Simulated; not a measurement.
**Run report: EuFe2P2, geometry relaxation (part 1 of 3)**

- system: EuFe2P2 (I4/mmm, 5 atoms in the cell)
- method: DFT, PBE, plane waves, PAW, Ueff = 6 eV on Eu f, spin-polarised

Figures and captions count atoms from 1; the log counts them from 0 in places.

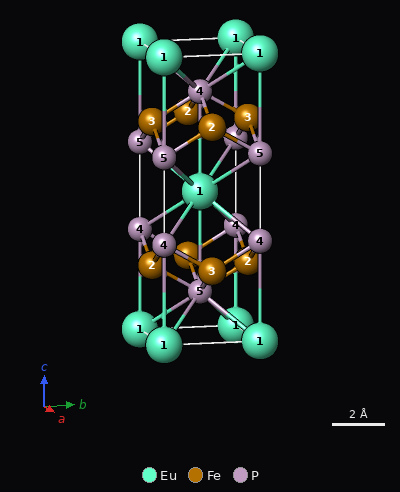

*The structure as given in the input (ball-and-stick view of the cell 2 times as large as that of the calculation, set on its symmetry axes, seen slightly off an axis; atoms are numbered from 1 in the order of the input).*

Input file:
```yaml
crystal:
  lattice:
    - [-1.9022553567, 1.9022553567, 5.6084994395]
    - [1.9022553567, -1.9022553567, 5.6084994395]
    - [1.9022553567, 1.9022553567, -5.6084994395]
  atoms:
    - { symbol: Eu, position: [0.0, 0.0, 0.0], spin: 7.6 }
    - { symbol: Fe, position: [0.25, 0.75, 0.5], spin: -0.11 }
    - { symbol: Fe, position: [0.75, 0.25, 0.5], spin: -0.11 }
    - { symbol: P, position: [0.3480816218, 0.3480816218, 0.0] }
    - { symbol: P, position: [0.6519183782, 0.6519183782, 0.0] }
basis:
  ecutwfc: 300
  ecutrho_ratio: 4
kpoints:
  mp_grid: { grid: [8, 8, 8] }
hamiltonian:
  xc: pbe
  hubbard:
    sites:
      - { species: Eu, l: f, u_eff: 6.0, starting_ns: start.occupation_matrices }
    ns_hold: { iters: 6 }
scf:
  occupations: { method: gaussian, width: 0.05 }
  lower_state_search: "off"
output:
  forces: true
  stress: true
  eigenvalues: true
  populations: true
magnetization:
  spin_polarized: true
relax:
  f_tol: 0.01
  max_steps: 40
  cell: { stress_tol: 0.1, fix: [volume] }
```

Machine: 2 threads of Intel Xeon @ 2.50GHz (Skylake/Cascade Lake), 189 GiB of memory available, shared host.

Run as:
```bash
dft run input.yaml --threads 2 --pin off --max-ram 5120MiB --backend cpu --events-out ev --progress --plain --runs-dir out
```

The program's output:
```
Warning: basis.ecutwfc = 300 eV is below the records' recommended 420 eV, and the density's cutoff is lower with it unless basis.ecutrho_ratio is high enough to keep the records' density cutoff: compare with a run at a higher cutoff
Warning: basis.ecutrho_ratio = 4 (ecutrho = 1200 eV) is below the records' recommended 1680 eV
basis.fft_grid_basis auto: the FFT boxes are laid along the combinations [[1, 0, 1], [0, 1, 1], [0, 0, 1]] of the cell's own vectors, 3.805, 3.805 and 6.220 Å long. The dense box has 24×24×36 points. Along the cell's own vectors, as sized, it would have 36×36×36, 2.25 times as many. Of the 16 symmetry operations that the crystal satisfies within crystal.symmetry.tolerance (time reversal apart; of a slab, those that keep its plane) the dense box along the cell's own vectors carries 16, and the one as laid loses 12 of those. basis.fft_grid_basis: typed keeps the cell's own vectors: state it where this run's energies or levels are differenced outside the engine with another run's, or held beside a run that keeps those vectors.
Eu: projections on atomic orbitals take those of the free atom [Kr 4d10] 4f7 5s2 5p6 5d0 6s2, of charge +0.00 (hamiltonian.pseudopotentials.projection_atoms); the dataset's partial waves leave at most 1.0e-3 of an orbital's norm unspanned inside its sphere
Fe: projections on atomic orbitals take those of the free atom [Ne] 3s2 3p6 3d6 4s2, of charge +0.00 (hamiltonian.pseudopotentials.projection_atoms); the dataset's partial waves leave at most 1.1e-6 of an orbital's norm unspanned inside its sphere
P: projections on atomic orbitals take those of the free atom [Ne] 3s2 3p3, of charge +0.00 (hamiltonian.pseudopotentials.projection_atoms); the dataset's partial waves leave at most 1.0e-7 of an orbital's norm unspanned inside its sphere
hamiltonian.hubbard.sites[].starting_ns: atoms 0 take their starting occupation matrices from start.occupation_matrices, whose run converged (SHA-256 )
Engine: dft, x86_64-unknown-linux-gnu
Pseudopotentials: kind: paw
Pseudopotential: Eu, paw, valence charge 17, recommended cutoff 420 eV (normal), Eu.paw
Pseudopotential: Fe, paw, valence charge 16, recommended cutoff 420 eV (normal), Fe.paw
Pseudopotential: P, paw, valence charge 5, recommended cutoff 420 eV (normal), P.paw
Functional definition: PBE
  parameter kappa = 0.804
  parameter beta = 0.06672455060314922
  exchange = pbe_x(kappa = kappa, mu = beta*pi^2/3)
  correlation = pbe_c(beta = beta)
Crystal: 5 atoms, lattice volume = 81.179 Å³
Basis set: ecut = 300 eV, 963 PW (Γ), FFT grids on a1+a3, a2+a3, a3, exchange–correlation on 48×48×72 points (8 copies of the dense FFT grid, shifted against one another)
Bands: 41, of which v1, the nominal top of the filled ones, is band 30 counted from 1 (29 counted from 0)
Symmetry: 16 space group operations
Space group: I4/mmm (ITA 139), of the structure as read, at distance tolerance 4.3e-5 Å
Magnetic group: BNS 139.531 (UNI 1191), of the structure as read, at distance tolerance 4.3e-5 Å
k-points: 59 of 512
Non-local potential: Eu, projectors of the file, l = 0: 3, l = 1: 2, l = 2: 2, l = 3: 3
Non-local potential: Fe, projectors of the file, l = 0: 3, l = 1: 2, l = 2: 3, l = 3: 1
Non-local potential: P, projectors of the file, l = 0: 2, l = 1: 2, l = 2: 2
PAW form: soft (Blöchl's): semilocal exchange-correlation on the pseudo side does not see the compensation charge
PAW one-centre angular grid: Eu, 590 points (default); XC on 64 Gauss nodes
PAW one-centre angular grid: Fe, 590 points (default); XC on 64 Gauss nodes
PAW one-centre angular grid: P, 110 points (default); XC on 64 Gauss nodes
Initial density: superposition of atomic densities (chi_scale 0.1, normalization cell)
Starting moments: Σ|m| = 7.82 μB on 3 of 5 sites
Initial wavefunctions: pseudopotential atomic-orbital guess
Functional: x = pbe(κ = 0.804, μ = 0.2195149727645171), c = pbe(β = 0.06672455060314922)
SCF iter   1: F=—  HF=-19241.279483 eV  |F-HF|=—  |Δ(HF+E_count)|=         —  Δρ=2.15e-1 (↑2.15e-1 ↓1.65e-1)  dr2=1.09e1  dr2_m=2.58e1  M=7.075 μB ∫|m|=7.424 μB  β_m=1.00  ethr=3.10e-3  ⟨swp⟩=7.2  Hψ=20142  notcnv=0
preconditioner: auto → Resta (q_TF=auto, 2.587 Å⁻¹)  ε∞=8.1  [insulator: Δε(μ)=0.055 eV  Ē_g=9.931 eV  σ=0.050 eV  W_gap=0.56  n_scr=24 (ndim 8)  ℏωp=26.4 eV  f_vac=0.000  D(μ)=1.07/eV (n_scr^D=2)  ε∞_Penn≈8.1]
spin=Collinear: Resta preconditioning applied to the charge; magnetization (m = ρ↑ − ρ↓) channel mixes plain (no charge-response kernel on spin).
SCF iter   2: F=—  HF=-19234.954888 eV  |F-HF|=—  |Δ(HF+E_count)|=    6.32e0  Δρ=4.64e-2 (↑4.64e-2 ↓3.01e-2)  dr2=2.29e0  dr2_m=4.75e-1  M=6.908 μB ∫|m|=7.353 μB  β_m=1.00  ethr=3.10e-3  ⟨swp⟩=3.3  Hψ=11084  notcnv=0  defer=510
preconditioner: auto → Kerker (q_TF=auto, 2.587 Å⁻¹)  [metal: Δε(μ)=0.010 eV  Ē_g=9.871 eV  σ=0.050 eV  W_gap=0.11  n_scr=24 (ndim 8)  ℏωp=26.4 eV  f_vac=0.000  D(μ)=2.97/eV (n_scr^D=24)]
spin=Collinear: Kerker preconditioning applied to the charge; magnetization (m = ρ↑ − ρ↓) channel mixes plain (no charge-response kernel on spin).
SCF iter   3: F=—  HF=-19237.358529 eV  |F-HF|=—  |Δ(HF+E_count)|=    2.40e0  Δρ=2.17e-2 (↑2.17e-2 ↓1.46e-2)  dr2=2.15e0  dr2_m=3.77e-2  M=6.897 μB ∫|m|=7.272 μB  β_m=0.30  ethr=3.10e-3  ⟨swp⟩=2.7  Hψ=7655  notcnv=0  defer=498
SCF iter   4: F=—  HF=-19239.429290 eV  |F-HF|=—  |Δ(HF+E_count)|=    2.07e0  Δρ=9.48e-3 (↑9.48e-3 ↓6.60e-3)  dr2=1.69e-1  dr2_m=1.90e-2  M=6.837 μB ∫|m|=7.294 μB  β_m=1.00  ethr=3.10e-3  ⟨swp⟩=2.7  Hψ=8982  notcnv=0  defer=458
SCF iter   5: F=—  HF=-19240.804681 eV  |F-HF|=—  |Δ(HF+E_count)|=    1.38e0  Δρ=7.11e-3 (↑7.11e-3 ↓3.01e-3)  dr2=5.77e-2  dr2_m=7.89e-3  M=6.862 μB ∫|m|=7.359 μB  β_m=1.00  ethr=2.86e-4  ⟨swp⟩=3.3  Hψ=8950  notcnv=0  defer=453
SCF iter   6: F=—  HF=-19241.291431 eV  |F-HF|=—  |Δ(HF+E_count)|=   4.87e-1  Δρ=3.54e-3 (↑3.54e-3 ↓2.82e-3)  dr2=2.21e-2  dr2_m=2.12e-3  M=6.844 μB ∫|m|=7.351 μB  β_m=1.00  ethr=9.79e-5  ⟨swp⟩=2.7  Hψ=8815  notcnv=0  defer=450
SCF iter   7: F=—  HF=-19241.631972 eV  |F-HF|=—  |Δ(HF+E_count)|=   3.41e-1  Δρ=2.04e-3 (↑2.04e-3 ↓1.40e-3)  dr2=6.52e-3  dr2_m=8.70e-4  M=6.842 μB ∫|m|=7.353 μB  β_m=0.30  ethr=3.75e-5  ⟨swp⟩=2.3  Hψ=8342  notcnv=0  defer=450
Mixer restart at iter 7: flushing history
spin-set hold released at iteration 7 (site moments contracting): the magnetisation degrees of freedom join the quasi-Newton model from the next iteration; the mixer history was flushed
SCF iter   8: F=—  HF=-19241.757385 eV  |F-HF|=—  |Δ(HF+E_count)|=         —  Δρ=1.10e-3 (↑9.50e-4 ↓1.10e-3)  dr2=1.33e-3  dr2_m=4.80e-4  M=6.842 μB ∫|m|=7.360 μB  β_m=0.30  ethr=1.11e-5  ⟨swp⟩=2.1  Hψ=6887  notcnv=0  defer=450
SCF iter   9: F=—  HF=-19241.818346 eV  |F-HF|=—  |Δ(HF+E_count)|=   6.10e-2  Δρ=1.11e-3 (↑7.94e-4 ↓1.11e-3)  dr2=1.36e-3  dr2_m=5.12e-4  M=6.841 μB ∫|m|=7.361 μB  β_m=0.64  ethr=2.26e-6  ⟨swp⟩=2.1  Hψ=7315  notcnv=0  defer=450
SCF iter  10: F=—  HF=-19241.881067 eV  |F-HF|=—  |Δ(HF+E_count)|=   6.27e-2  Δρ=3.16e-3 (↑3.16e-3 ↓2.58e-3)  dr2=2.33e-2  dr2_m=2.10e-4  M=6.838 μB ∫|m|=7.376 μB  β_m=0.45  ethr=2.26e-6  ⟨swp⟩=2.3  Hψ=8888  notcnv=0  defer=450
SCF iter  11: F=—  HF=-19241.878807 eV  |F-HF|=—  |Δ(HF+E_count)|=   2.26e-3  Δρ=5.83e-4 (↑5.83e-4 ↓5.65e-4)  dr2=4.14e-4  dr2_m=2.06e-4  M=6.837 μB ∫|m|=7.368 μB  β_m=0.67  ethr=2.26e-6  ⟨swp⟩=2.3  Hψ=8800  notcnv=0  defer=450
SCF iter  12: F=—  HF=-19241.878897 eV  |F-HF|=—  |Δ(HF+E_count)|=   9.07e-5  Δρ=2.83e-4 (↑1.08e-4 ↓2.83e-4)  dr2=1.57e-4  dr2_m=1.75e-5  M=6.837 μB ∫|m|=7.372 μB  β_m=0.76  ethr=7.02e-7  ⟨swp⟩=2.0  Hψ=6005  notcnv=0  defer=450
SCF iter  13: F=—  HF=-19241.878914 eV  |F-HF|=—  |Δ(HF+E_count)|=   1.63e-5  Δρ=1.69e-4 (↑1.69e-4 ↓1.36e-4)  dr2=7.20e-5  dr2_m=8.46e-6  M=6.835 μB ∫|m|=7.375 μB  β_m=0.67  ethr=2.67e-7  ⟨swp⟩=1.7  Hψ=5845  notcnv=0  defer=450
SCF iter  14: F=—  HF=-19241.878904 eV  |F-HF|=—  |Δ(HF+E_count)|=   9.74e-6  Δρ=7.82e-5 (↑7.36e-5 ↓7.82e-5)  dr2=9.38e-6  dr2_m=3.41e-6  M=6.835 μB ∫|m|=7.377 μB  β_m=0.83  ethr=1.22e-7  ⟨swp⟩=2.0  Hψ=5804  notcnv=0  defer=449
SCF iter  15: F=—  HF=-19241.878904 eV  |F-HF|=—  |Δ(HF+E_count)|=   3.97e-7  Δρ=1.57e-5 (↑1.57e-5 ↓8.66e-6)  dr2=3.81e-7  dr2_m=3.65e-8  M=6.834 μB ∫|m|=7.380 μB  β_m=0.84  ethr=1.59e-8  ⟨swp⟩=2.0  Hψ=6831  notcnv=0  defer=449
iter 16 did not close the SCF: its close was put off until two iterations running show no level that it waits for move by more than its bar (scf_convergence_deferred on its scf_iter line)
SCF iter  16: F=-19241.878904 eV  HF=-19241.878904 eV  |F-HF|=3.13e-8  |Δ(HF+E_count)|=   1.76e-8  Δρ=6.42e-6 (↑6.42e-6 ↓4.42e-6)  dr2=5.45e-8  dr2_m=1.38e-8  M=6.834 μB ∫|m|=7.380 μB  β_m=0.92  ethr=1.69e-10  ⟨swp⟩=13.3  Hψ=29320  notcnv=0
iter 17 did not close the SCF: its close was put off until two iterations running show no level that it waits for move by more than its bar (scf_convergence_deferred on its scf_iter line)
SCF iter  17: F=-19241.878904 eV  HF=-19241.878904 eV  |F-HF|=1.02e-8  |Δ(HF+E_count)|=   4.74e-9  Δρ=3.50e-6 (↑3.50e-6 ↓1.51e-6)  dr2=1.26e-8  dr2_m=3.19e-9  M=6.834 μB ∫|m|=7.380 μB  β_m=0.96  ethr=9.24e-11  ⟨swp⟩=2.7  Hψ=15556  notcnv=0
SCF iter  18: F=-19241.878904 eV  HF=-19241.878904 eV  |F-HF|=4.34e-9  |Δ(HF+E_count)|=  2.76e-10  Δρ=1.48e-6 (↑1.48e-6 ↓9.04e-7)  dr2=4.84e-9  dr2_m=1.51e-10  M=6.834 μB ∫|m|=7.380 μB  ethr=2.13e-11  ⟨swp⟩=1.8  Hψ=12704  notcnv=0
SCF 1 converged in 18 iterations: F = -19241.878904 eV  dr2 = 4.84e-9
  greatest PAW one-centre occupation: 1.002 electrons in one spin orbital (limit 2), on the Fe atom at site 2 (counted from 0), in its partial waves of l = 1
relax step   1: F+E_penalty+E_count = -19241.87890418 eV  Δ(F+E_penalty+E_count) = +0.000e0 eV  max|allowed force component| = 8.189e-2 eV/Å  Δτ_max = 0.0000 Å  P = -0.227 GPa  Ω = 81.179 Å³  fix = [volume]  reactions: volume -0.227 GPa  (18 SCF iters, dr2 threshold 1.00e-7 eV, accepted)
Initial density: handed on by an earlier stage of this run
Starting moments: Σ|m| = 7.82 μB on 3 of 5 sites; this step starts from the density that it was given
Initial wavefunctions: those handed on with the density
iter 1 solved again at ethr=2.62e-7 eV; its pass at ethr=3.10e-3 eV (dr2=1.55e-4 eV) is discarded
SCF iter   1: F=—  HF=-19241.879427 eV  |F-HF|=—  |Δ(HF+E_count)|=         —  Δρ=6.70e-4 (↑6.70e-4 ↓5.94e-4)  dr2=1.75e-4  dr2_m=2.56e-4  M=6.834 μB ∫|m|=7.379 μB  β_m=0.30  ethr=2.62e-7  ⟨swp⟩=3.3  Hψ=28560  notcnv=0
preconditioner: auto → Kerker (q_TF=auto, 2.587 Å⁻¹)  [metal: Δε(μ)=0.008 eV  Ē_g=9.843 eV  σ=0.050 eV  W_gap=0.09  n_scr=24 (ndim 8)  ℏωp=26.4 eV  f_vac=0.000  D(μ)=2.15/eV (n_scr^D=10)]
spin=Collinear: Kerker preconditioning applied to the charge; magnetization (m = ρ↑ − ρ↓) channel mixes plain (no charge-response kernel on spin).
SCF iter   2: F=—  HF=-19241.879500 eV  |F-HF|=—  |Δ(HF+E_count)|=   7.28e-5  Δρ=4.82e-4 (↑4.82e-4 ↓4.30e-4)  dr2=1.11e-4  dr2_m=1.33e-4  M=6.834 μB ∫|m|=7.380 μB  β_m=0.65  ethr=2.62e-7  ⟨swp⟩=1.5  Hψ=4987  notcnv=0
SCF iter   3: F=—  HF=-19241.879596 eV  |F-HF|=—  |Δ(HF+E_count)|=   9.60e-5  Δρ=2.68e-4 (↑2.68e-4 ↓2.20e-4)  dr2=1.64e-4  dr2_m=1.86e-6  M=6.834 μB ∫|m|=7.379 μB  β_m=0.48  ethr=1.88e-7  ⟨swp⟩=2.0  Hψ=7528  notcnv=0
SCF iter   4: F=—  HF=-19241.879580 eV  |F-HF|=—  |Δ(HF+E_count)|=   1.58e-5  Δρ=4.92e-5 (↑4.92e-5 ↓4.91e-5)  dr2=1.08e-5  dr2_m=8.48e-8  M=6.833 μB ∫|m|=7.380 μB  β_m=0.51  ethr=1.88e-7  ⟨swp⟩=2.0  Hψ=6525  notcnv=0
SCF iter   5: F=—  HF=-19241.879579 eV  |F-HF|=—  |Δ(HF+E_count)|=   1.33e-6  Δρ=1.87e-5 (↑1.87e-5 ↓1.46e-5)  dr2=1.17e-6  dr2_m=7.60e-8  M=6.833 μB ∫|m|=7.380 μB  β_m=0.59  ethr=1.83e-8  ⟨swp⟩=1.4  Hψ=5047  notcnv=0
SCF iter   6: F=—  HF=-19241.879579 eV  |F-HF|=—  |Δ(HF+E_count)|=   1.65e-7  Δρ=9.19e-6 (↑9.19e-6 ↓7.59e-6)  dr2=2.04e-7  dr2_m=2.37e-8  M=6.833 μB ∫|m|=7.380 μB  β_m=0.62  ethr=1.99e-9  ⟨swp⟩=2.1  Hψ=7094  notcnv=0
SCF iter   7: F=-19241.879579 eV  HF=-19241.879579 eV  |F-HF|=1.05e-9  |Δ(HF+E_count)|=   1.97e-8  Δρ=2.47e-6 (↑2.45e-6 ↓2.47e-6)  dr2=1.27e-8  dr2_m=1.65e-9  M=6.834 μB ∫|m|=7.380 μB  ethr=3.46e-10  ⟨swp⟩=4.2  Hψ=20096  notcnv=0
SCF 2 converged in 7 iterations: F = -19241.879579 eV  dr2 = 1.27e-8
[... from here on the iterations of each SCF are left out, up to the last one ...]
relax step   2: F+E_penalty+E_count = -19241.87957876 eV  Δ(F+E_penalty+E_count) = -6.746e-4 eV  max|allowed force component| = 3.813e-2 eV/Å  Δτ_max = 0.0033 Å  P = -0.498 GPa  Ω = 81.179 Å³  energy of the carried Pulay correction = -4.481e-15 eV  fix = [volume]  reactions: volume -0.498 GPa  (7 SCF iters, dr2 threshold 5.00e-7 eV, accepted)
preconditioner: auto → Kerker (q_TF=auto, 2.587 Å⁻¹)  [metal: Δε(μ)=0.012 eV  Ē_g=9.843 eV  σ=0.050 eV  W_gap=0.14  n_scr=24 (ndim 8)  ℏωp=26.4 eV  f_vac=0.000  D(μ)=2.19/eV (n_scr^D=10)]
spin=Collinear: Kerker preconditioning applied to the charge; magnetization (m = ρ↑ − ρ↓) channel mixes plain (no charge-response kernel on spin).
SCF 3 converged in 7 iterations: F = -19241.879764 eV  dr2 = 7.37e-9
relax step   3: F+E_penalty+E_count = -19241.87976398 eV  Δ(F+E_penalty+E_count) = -1.852e-4 eV  max|allowed force component| = 2.222e-2 eV/Å  Δτ_max = 0.0010 Å  P = -0.488 GPa  Ω = 81.179 Å³  energy of the carried Pulay correction = -1.494e-15 eV  fix = [volume]  reactions: volume -0.488 GPa  (7 SCF iters, dr2 threshold 1.78e-7 eV, accepted)
preconditioner: auto → Kerker (q_TF=auto, 2.587 Å⁻¹)  [metal: Δε(μ)=0.014 eV  Ē_g=9.841 eV  σ=0.050 eV  W_gap=0.16  n_scr=24 (ndim 8)  ℏωp=26.4 eV  f_vac=0.000  D(μ)=2.21/eV (n_scr^D=10)]
spin=Collinear: Kerker preconditioning applied to the charge; magnetization (m = ρ↑ − ρ↓) channel mixes plain (no charge-response kernel on spin).
SCF 4 converged in 9 iterations: F = -19241.879802 eV  dr2 = 5.26e-9
relax step   4: F+E_penalty+E_count = -19241.87980247 eV  Δ(F+E_penalty+E_count) = -3.850e-5 eV  max|allowed force component| = 2.602e-4 eV/Å  Δτ_max = 0.0015 Å  P = -0.540 GPa  Ω = 81.179 Å³  energy of the carried Pulay correction = -4.481e-15 eV  fix = [volume]  reactions: volume -0.540 GPa  (9 SCF iters, dr2 threshold 3.08e-8 eV, accepted)
Initial wavefunctions: pseudopotential atomic-orbital guess (no wavefunctions were taken with the density)
preconditioner: auto → Kerker (q_TF=auto, 2.587 Å⁻¹)  [metal: Δε(μ)=0.013 eV  Ē_g=9.841 eV  σ=0.050 eV  W_gap=0.14  n_scr=24 (ndim 8)  ℏωp=26.4 eV  f_vac=0.000  D(μ)=2.18/eV (n_scr^D=10)]
spin=Collinear: Kerker preconditioning applied to the charge; magnetization (m = ρ↑ − ρ↓) channel mixes plain (no charge-response kernel on spin).
SCF 5 converged in 11 iterations: F = -19241.879887 eV  dr2 = 3.74e-11
relax step   5: F+E_penalty+E_count = -19241.87988693 eV  Δ(F+E_penalty+E_count) = -8.446e-5 eV  max|allowed force component| = 1.469e-3 eV/Å  Δτ_max = 0.0000 Å  P = -0.567 GPa  Ω = 81.179 Å³  fix = [volume]  reactions: volume -0.567 GPa  stress off target by 2.33e-1 GPa on what of the cell is left free  SCF on the basis re-selected at this cell (its energy is not comparable with the rows above)  (11 SCF iters)
basis re-selected at this cell: Δ(F+E_penalty+E_count) = -8.446e-5 eV, ΔP = -0.028 GPa vs the last step (what re-selecting the basis moved, of the pressure what is left beyond the Pulay correction that the steps carried, after the strain that the cell walked since its last selection, with what the two solves' SCF thresholds leave and, on support functions, any second-order correction that the steps lacked; it is no measure of the basis error at this ecutwfc). This SCF's stress stands 2.33e-1 GPa from its target on what of the cell is left free (relax.cell.stress_tol is 1.00e-1 GPa) and its largest allowed force component is 1.47e-3 eV/Å (relax.f_tol is 1.00e-2 eV/Å): not within both, so this SCF does not close the relaxation
preconditioner: auto → Kerker (q_TF=auto, 2.587 Å⁻¹)  [metal: Δε(μ)=0.012 eV  Ē_g=9.842 eV  σ=0.050 eV  W_gap=0.14  n_scr=24 (ndim 8)  ℏωp=26.4 eV  f_vac=0.000  D(μ)=2.22/eV (n_scr^D=10)]
spin=Collinear: Kerker preconditioning applied to the charge; magnetization (m = ρ↑ − ρ↓) channel mixes plain (no charge-response kernel on spin).
SCF 6 converged in 7 iterations: F = -19241.879509 eV  dr2 = 2.25e-9
relax step   6: F+E_penalty+E_count = -19241.87950920 eV  Δ(F+E_penalty+E_count) = +3.777e-4 eV  max|allowed force component| = 1.835e-5 eV/Å  Δτ_max = 0.0000 Å  P = -0.523 GPa  Ω = 81.179 Å³  energy of the carried Pulay correction = -4.765e-4 eV  fix = [volume]  reactions: volume -0.523 GPa  (7 SCF iters, dr2 threshold 1.35e-7 eV, accepted)
eigensolver tolerance schedule: the retry pair's looser diagonalisation over-reported the residual by 1550.79 of it (diagonalisation noise at 0.58 of the residual, at the tolerance the schedule requests for it); recorded, not acted on — ethr = c·dr2/N_el stays at c = 1.0e-1
preconditioner: auto → Kerker (q_TF=auto, 2.587 Å⁻¹)  [metal: Δε(μ)=0.012 eV  Ē_g=9.842 eV  σ=0.050 eV  W_gap=0.14  n_scr=24 (ndim 8)  ℏωp=26.4 eV  f_vac=0.000  D(μ)=2.23/eV (n_scr^D=10)]
spin=Collinear: Kerker preconditioning applied to the charge; magnetization (m = ρ↑ − ρ↓) channel mixes plain (no charge-response kernel on spin).
SCF 7 converged in 11 iterations: F = -19241.878988 eV  dr2 = 4.78e-11
```

Timing: the run behind this (5 atoms in its input) took 3.7 min of wall time on 2 threads of Intel Xeon at 2.5 GHz (Skylake/Cascade Lake). The machine was shared, and the program was a development build.
